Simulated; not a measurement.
# Si16H8C16 slab: single point

The task, for Si16H8C16 slab: 4 runs in a chain (single point).

Computed with an electronic-structure code (DFT r2SCAN, scalar-relativistic, plane waves, PAW, unless a step's input says otherwise).

## 1. The system as given

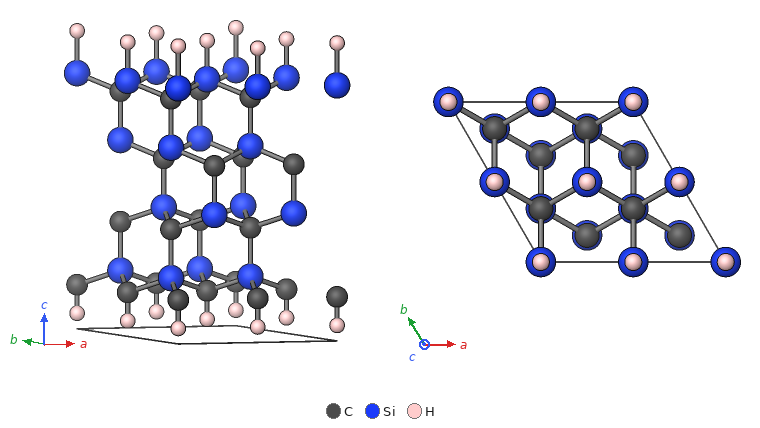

The starting structure, seen from the side (left, normal up) and from above (right) (carbon dark grey, silicon blue, hydrogen pink). Atoms on the faces are drawn again on the opposite ones.

As a file:

```
C Si H
1.0
     6.16000    0.00000    0.00000
    -3.08000    5.33472    0.00000
     0.00000    0.00000   25.79000
C Si H
16 16 8
Direct
  0.00000 0.00000 0.33346
  0.16667 0.33333 0.43088
  0.33333 0.16667 0.52878
  0.16667 0.33333 0.62624
  0.00000 0.50000 0.33346
  0.16667 0.83333 0.43088
  0.33333 0.66667 0.52878
  0.16667 0.83333 0.62624
  0.50000 0.00000 0.33346
  0.66667 0.33333 0.43088
  0.83333 0.16667 0.52878
  0.66667 0.33333 0.62624
  0.50000 0.50000 0.33346
  0.66667 0.83333 0.43088
  0.83333 0.66667 0.52878
  0.66667 0.83333 0.62624
  0.16667 0.33333 0.35789
  0.33333 0.16667 0.45544
  0.16667 0.33333 0.55310
  0.00000 0.00000 0.65016
  0.16667 0.83333 0.35789
  0.33333 0.66667 0.45544
  0.16667 0.83333 0.55310
  0.00000 0.50000 0.65016
  0.66667 0.33333 0.35789
  0.83333 0.16667 0.45544
  0.66667 0.33333 0.55310
  0.50000 0.00000 0.65016
  0.66667 0.83333 0.35789
  0.83333 0.66667 0.45544
  0.66667 0.83333 0.55310
  0.50000 0.50000 0.65016
  0.00000 0.00000 0.71336
  0.00000 0.00000 0.29081
  0.00000 0.50000 0.70793
  0.00000 0.50000 0.29081
  0.50000 0.00000 0.70793
  0.50000 0.00000 0.29081
  0.50000 0.50000 0.70793
  0.50000 0.50000 0.29081
```

## 2. Single point: Si16H8C16 slab, no spin

The cell repeats along c, and a dipole correction in the vacuum removes the field between the copies.

File input.yaml:

```yaml
crystal:
  lattice:
    - [6.16, 0.0, 0.0]
    - [-3.08, 5.334716, 0.0]
    - [0.0, 0.0, 25.79]
  atoms:
    - { symbol: C, position: [0.0, 0.0, 0.333463] }
    - { symbol: Si, position: [0.1666665, 0.3333335, 0.357891] }
    - { symbol: C, position: [0.1666665, 0.3333335, 0.430879] }
    - { symbol: Si, position: [0.3333335, 0.1666665, 0.455441] }
    - { symbol: C, position: [0.3333335, 0.1666665, 0.528781] }
    - { symbol: Si, position: [0.1666665, 0.3333335, 0.553105] }
    - { symbol: C, position: [0.1666665, 0.3333335, 0.626243] }
    - { symbol: Si, position: [0.0, 0.0, 0.650164] }
    - { symbol: H, position: [0.0, 0.0, 0.7133554606] }
    - { symbol: H, position: [0.0, 0.0, 0.29081] }
    - { symbol: C, position: [0.0, 0.5, 0.333463] }
    - { symbol: Si, position: [0.1666665, 0.8333335, 0.357891] }
    - { symbol: C, position: [0.1666665, 0.8333335, 0.430879] }
    - { symbol: Si, position: [0.3333335, 0.6666665, 0.455441] }
    - { symbol: C, position: [0.3333335, 0.6666665, 0.528781] }
    - { symbol: Si, position: [0.1666665, 0.8333335, 0.553105] }
    - { symbol: C, position: [0.1666665, 0.8333335, 0.626243] }
    - { symbol: Si, position: [0.0, 0.5, 0.650164] }
    - { symbol: H, position: [0.0, 0.5, 0.707927] }
    - { symbol: H, position: [0.0, 0.5, 0.29081] }
    - { symbol: C, position: [0.5, 0.0, 0.333463] }
    - { symbol: Si, position: [0.6666665, 0.3333335, 0.357891] }
    - { symbol: C, position: [0.6666665, 0.3333335, 0.430879] }
    - { symbol: Si, position: [0.8333335, 0.1666665, 0.455441] }
    - { symbol: C, position: [0.8333335, 0.1666665, 0.528781] }
    - { symbol: Si, position: [0.6666665, 0.3333335, 0.553105] }
    - { symbol: C, position: [0.6666665, 0.3333335, 0.626243] }
    - { symbol: Si, position: [0.5, 0.0, 0.650164] }
    - { symbol: H, position: [0.5, 0.0, 0.707927] }
    - { symbol: H, position: [0.5, 0.0, 0.29081] }
    - { symbol: C, position: [0.5, 0.5, 0.333463] }
    - { symbol: Si, position: [0.6666665, 0.8333335, 0.357891] }
    - { symbol: C, position: [0.6666665, 0.8333335, 0.430879] }
    - { symbol: Si, position: [0.8333335, 0.6666665, 0.455441] }
    - { symbol: C, position: [0.8333335, 0.6666665, 0.528781] }
    - { symbol: Si, position: [0.6666665, 0.8333335, 0.553105] }
    - { symbol: C, position: [0.6666665, 0.8333335, 0.626243] }
    - { symbol: Si, position: [0.5, 0.5, 0.650164] }
    - { symbol: H, position: [0.5, 0.5, 0.707927] }
    - { symbol: H, position: [0.5, 0.5, 0.29081] }
scf:
  occupations: { method: gaussian, width: 0.02 }
output:
  forces: true
hamiltonian:
  xc: r2scan
kpoints:
  mp_grid: { grid: [4, 4, 1] }
efield:
  axis: 3
  dipole_correction: true
```

Command:

```sh
dft run input.yaml --threads 4 --pin off --max-ram 10240MiB --backend cpu --events-out ev --progress --plain --runs-dir out
```

The log of the run, shortened:

```text
Warning: the atoms were moved onto the symmetric positions of the space group found under crystal.symmetry.tolerance 1.0e-5 (fractional; no operation is sought that the atoms, as they stand in a round, miss by more than twice it, and no atom is moved by as much as it), and the run uses [...]
Warning: RAYON_NUM_THREADS=4 ignored (pool sized by the plan → 4); use --threads N
[...]
Pseudopotentials: kind: paw
Pseudopotential: C, paw, valence charge 4, recommended cutoff 500 eV (meta_gga), C.paw
Pseudopotential: Si, paw, valence charge 4, recommended cutoff 500 eV (meta_gga), Si.paw
Pseudopotential: H, paw, valence charge 1, recommended cutoff 500 eV (meta_gga), H.paw
Functional definition: r2SCAN
[...]
Crystal: 40 atoms, lattice volume = 847.507 Å³
Basis set: ecut = 500 eV, 21611 PW (Γ), exchange–correlation on 180×180×768 points (64 copies of the dense FFT grid, shifted against one another)
Bands: 108, of which v1, the nominal top of the filled ones, is band 68 counted from 1 (67 counted from 0)
Symmetry: 6 space group operations
Space group: P3m1 (ITA 156), of the structure as read, at distance tolerance 9.5e-5 Å
k-points: 4 of 16 (time reversal used)
[...]
SCF iter   1: F=—  HF=-14388.443812 eV  |F-HF|=—  |Δ(HF+E_count)|=         —  Δρ=4.94e-3  dr2=8.31e-1  dr2_τ=3.17e0  ethr=1.77e-3  p=-0.336 e·Å  D=-7.17e-2 V/Å  ΔV_dip=1.85 eV  dr2_dipole=2.14e-2  V_vac-E_F(+/−)=4.35/2.50 eV  ⟨swp⟩=8.8  Hψ=2581  notcnv=0  defer=53
[...]
SCF iter   9: F=-14388.811057 eV  HF=-14388.811057 eV  |F-HF|=2.53e-8  |Δ(HF+E_count)|=   2.68e-7  Δρ=1.37e-6  dr2=1.88e-8  dr2_τ=2.12e-9  ethr=7.35e-11  p=-0.341 e·Å  D=-7.28e-2 V/Å  ΔV_dip=1.88 eV  dr2_dipole=1.40e-11  V_vac-E_F(+/−)=4.74/2.86 eV  ⟨swp⟩=22.0  Hψ=3644  notcnv=0
[...]
SCF converged after 9 iterations
Free energy (F): -14388.811057 eV
[...]
E sigma→0 (E₀):  -14388.811057 eV
Fermi energy:    2.054057 eV
Dipole field:    D = -0.072850 V/Å  (p = -0.341203 e·Å, saw-weighted, corrected)
Work function:   Φ+ = 4.7415 eV   Φ− = 2.8627 eV
Levels:          The Fermi level and band energies are counted from a zero that moves with the ramp; work functions are not
[...]
--- Forces (eV/Å), atoms counted from 1 ---
  atom   1  C      0.00000000     0.00000000     0.70966713
  atom   2  Si    -0.00000000     0.00085510    -0.81483573
  atom   3  C      0.00000000     0.00092906    -0.00012172
  atom   4  Si     0.00078086     0.00045083     0.00351895
  atom   5  C     -0.00037471    -0.00021634    -0.00775731
  atom   6  Si     0.00000000    -0.02197212    -0.00644076
  atom   7  C     -0.00000000    -0.02256243     0.02667208
  atom   8  Si     0.00000000     0.00000000     1.59782555
[...]
--- Band table (eV) ---
[...]
```

Run time: 21 s. Hardware: 4 threads of Intel Xeon Platinum 8375C at 2.90GHz (Ice Lake), shared host; peak memory 3.1 GiB.

## 3. Single point

input.yaml, as its differences from that of step 2:

```diff
@@ -14,3 +14,3 @@
     - { symbol: Si, position: [0.0, 0.0, 0.650164] }
-    - { symbol: H, position: [0.0, 0.0, 0.7133554606] }
+    - { symbol: H, position: [0.0, 0.0, 0.7164574382] }
     - { symbol: H, position: [0.0, 0.0, 0.29081] }
```

Command:

```sh
dft run input.yaml --threads 4 --pin off --max-ram 10240MiB --backend cpu --events-out ev --progress --plain --runs-dir out
```

The log of the run, shortened:

```text
Warning: the atoms were moved onto the symmetric positions of the space group found under crystal.symmetry.tolerance 1.0e-5 (fractional; no operation is sought that the atoms, as they stand in a round, miss by more than twice it, and no atom is moved by as much as it), and the run uses [...]
Warning: RAYON_NUM_THREADS=4 ignored (pool sized by the plan → 4); use --threads N
[...]
[... 5 set-up lines as earlier in the session ...]
[...]
Crystal: 40 atoms, lattice volume = 847.507 Å³
Basis set: ecut = 500 eV, 21611 PW (Γ), exchange–correlation on 180×180×768 points (64 copies of the dense FFT grid, shifted against one another)
Bands: 108, of which v1, the nominal top of the filled ones, is band 68 counted from 1 (67 counted from 0)
[... 1 set-up line as earlier in the session ...]
[...]
SCF iter   9: F=-14388.644880 eV  HF=-14388.644880 eV  |F-HF|=2.45e-8  |Δ(HF+E_count)|=   2.73e-7  Δρ=1.35e-6  dr2=1.85e-8  dr2_τ=2.05e-9  ethr=7.35e-11  p=-0.353 e·Å  D=-7.54e-2 V/Å  ΔV_dip=1.95 eV  dr2_dipole=2.95e-11  V_vac-E_F(+/−)=4.81/2.86 eV  ⟨swp⟩=25.0  Hψ=3642  notcnv=0
[...]
SCF converged after 9 iterations
Free energy (F): -14388.644880 eV
[...]
E sigma→0 (E₀):  -14388.644880 eV
Fermi energy:    2.031644 eV
Dipole field:    D = -0.075445 V/Å  (p = -0.353355 e·Å, saw-weighted, corrected)
Work function:   Φ+ = 4.8079 eV   Φ− = 2.8622 eV
Levels:          The Fermi level and band energies are counted from a zero that moves with the ramp; work functions are not
[...]
--- Forces (eV/Å), atoms counted from 1 ---
  atom   1  C      0.00000000     0.00000000     0.71010970
  atom   2  Si    -0.00000000     0.00137988    -0.81500775
  atom   3  C      0.00000000     0.00148808     0.00025883
  atom   4  Si     0.00124587     0.00071931     0.00492775
  atom   5  C     -0.00064817    -0.00037422    -0.01127856
  atom   6  Si     0.00000000    -0.03547365    -0.01114797
  atom   7  C     -0.00000000    -0.03398232     0.04217350
  atom   8  Si     0.00000000     0.00000000     2.08431592
[...]
--- Band table (eV) ---
[...]
```

Run time: 21 s. Hardware: 4 threads of Intel Xeon Platinum 8375C at 2.90GHz (Ice Lake), shared host; peak memory 3.2 GiB.

## 4. Single point

input.yaml, as its differences from that of step 3:

```diff
@@ -14,3 +14,3 @@
     - { symbol: Si, position: [0.0, 0.0, 0.650164] }
-    - { symbol: H, position: [0.0, 0.0, 0.7164574382] }
+    - { symbol: H, position: [0.0, 0.0, 0.72033491] }
     - { symbol: H, position: [0.0, 0.0, 0.29081] }
```

Command:

```sh
dft run input.yaml --threads 4 --pin off --max-ram 10240MiB --backend cpu --events-out ev --progress --plain --runs-dir out
```

The log of the run, shortened:

```text
Warning: the atoms were moved onto the symmetric positions of the space group found under crystal.symmetry.tolerance 1.0e-5 (fractional; no operation is sought that the atoms, as they stand in a round, miss by more than twice it, and no atom is moved by as much as it), and the run uses [...]
Warning: RAYON_NUM_THREADS=4 ignored (pool sized by the plan → 4); use --threads N
[...]
[... 5 set-up lines as earlier in the session ...]
[...]
Crystal: 40 atoms, lattice volume = 847.507 Å³
Basis set: ecut = 500 eV, 21611 PW (Γ), exchange–correlation on 180×180×768 points (64 copies of the dense FFT grid, shifted against one another)
Bands: 108, of which v1, the nominal top of the filled ones, is band 68 counted from 1 (67 counted from 0)
[... 1 set-up line as earlier in the session ...]
[...]
SCF iter   9: F=-14388.385442 eV  HF=-14388.385442 eV  |F-HF|=2.92e-8  |Δ(HF+E_count)|=   2.99e-7  Δρ=1.36e-6  dr2=1.89e-8  dr2_τ=1.91e-9  ethr=7.35e-11  p=-0.370 e·Å  D=-7.89e-2 V/Å  ΔV_dip=2.04 eV  dr2_dipole=7.19e-12  V_vac-E_F(+/−)=4.90/2.86 eV  ⟨swp⟩=22.8  Hψ=3687  notcnv=0
[...]
SCF converged after 9 iterations
Free energy (F): -14388.385442 eV
[...]
E sigma→0 (E₀):  -14388.385442 eV
Fermi energy:    2.001331 eV
Dipole field:    D = -0.078928 V/Å  (p = -0.369671 e·Å, saw-weighted, corrected)
Work function:   Φ+ = 4.8973 eV   Φ− = 2.8617 eV
Levels:          The Fermi level and band energies are counted from a zero that moves with the ramp; work functions are not
[...]
--- Forces (eV/Å), atoms counted from 1 ---
  atom   1  C      0.00000000     0.00000000     0.71067565
  atom   2  Si    -0.00000000     0.00205962    -0.81522675
  atom   3  C      0.00000000     0.00219851     0.00073763
  atom   4  Si     0.00183340     0.00105852     0.00676120
  atom   5  C     -0.00104420    -0.00060287    -0.01566729
  atom   6  Si     0.00000000    -0.05296957    -0.01712442
  atom   7  C     -0.00000000    -0.04653400     0.06097305
  atom   8  Si     0.00000000     0.00000000     2.40934598
[...]
--- Band table (eV) ---
[...]
```

It took 20 s on 4 threads of Intel Xeon Platinum 8375C at 2.90GHz (Ice Lake), shared host; peak memory 3.1 GiB.

## 5. Single point

input.yaml, as its differences from that of step 4:

```diff
@@ -14,3 +14,3 @@
     - { symbol: Si, position: [0.0, 0.0, 0.650164] }
-    - { symbol: H, position: [0.0, 0.0, 0.72033491] }
+    - { symbol: H, position: [0.0, 0.0, 0.7253756235] }
     - { symbol: H, position: [0.0, 0.0, 0.29081] }
```

Command:

```sh
dft run input.yaml --threads 4 --pin off --max-ram 10240MiB --backend cpu --events-out ev --progress --plain --runs-dir out
```

The log of the run, shortened:

```text
Warning: the atoms were moved onto the symmetric positions of the space group found under crystal.symmetry.tolerance 1.0e-5 (fractional; no operation is sought that the atoms, as they stand in a round, miss by more than twice it, and no atom is moved by as much as it), and the run uses [...]
Warning: RAYON_NUM_THREADS=4 ignored (pool sized by the plan → 4); use --threads N
[...]
[... 5 set-up lines as earlier in the session ...]
[...]
Crystal: 40 atoms, lattice volume = 847.507 Å³
Basis set: ecut = 500 eV, 21611 PW (Γ), exchange–correlation on 180×180×768 points (64 copies of the dense FFT grid, shifted against one another)
Bands: 108, of which v1, the nominal top of the filled ones, is band 68 counted from 1 (67 counted from 0)
[... 1 set-up line as earlier in the session ...]
[...]
SCF iter   9: F=-14388.001658 eV  HF=-14388.001658 eV  |F-HF|=4.44e-8  |Δ(HF+E_count)|=   3.42e-7  Δρ=1.49e-6  dr2=2.04e-8  dr2_τ=1.65e-9  ethr=7.35e-11  p=-0.392 e·Å  D=-8.38e-2 V/Å  ΔV_dip=2.16 eV  dr2_dipole=4.54e-12  V_vac-E_F(+/−)=5.02/2.86 eV  ⟨swp⟩=22.8  Hψ=3736  notcnv=0
[...]
SCF converged after 9 iterations
Free energy (F): -14388.001658 eV
[...]
E sigma→0 (E₀):  -14388.001658 eV
Fermi energy:    1.958501 eV
Dipole field:    D = -0.083787 V/Å  (p = -0.392427 e·Å, saw-weighted, corrected)
Work function:   Φ+ = 5.0225 eV   Φ− = 2.8616 eV
Levels:          The Fermi level and band energies are counted from a zero that moves with the ramp; work functions are not
[...]
--- Forces (eV/Å), atoms counted from 1 ---
  atom   1  C      0.00000000     0.00000000     0.71141437
  atom   2  Si    -0.00000000     0.00295956    -0.81551574
  atom   3  C      0.00000000     0.00311215     0.00135423
  atom   4  Si     0.00258638     0.00149325     0.00919474
  atom   5  C     -0.00163107    -0.00094170    -0.02118080
  atom   6  Si     0.00000000    -0.07615447    -0.02489790
  atom   7  C     -0.00000000    -0.05985262     0.08378939
  atom   8  Si     0.00000000     0.00000000     2.52360632
[...]
--- Band table (eV) ---
[...]
```

It took 20 s on 4 threads of Intel Xeon Platinum 8375C at 2.90GHz (Ice Lake), shared host; peak memory 3.1 GiB.

## 6. Summary of results

```
step  energy above the lowest (eV)  gap on the mesh (eV)  time
   2                         0.000                  2.84  21 s
   3                         0.166                  2.84  21 s
   4                         0.426                  2.84  20 s
   5                         0.809                  2.84  20 s
```

In words: The values hold for the settings typed; their convergence was not tested in this session.

The gaps are Kohn-Sham values of a semilocal functional, not quasiparticle or optical gaps. Such gaps usually fall short of the measured ones.
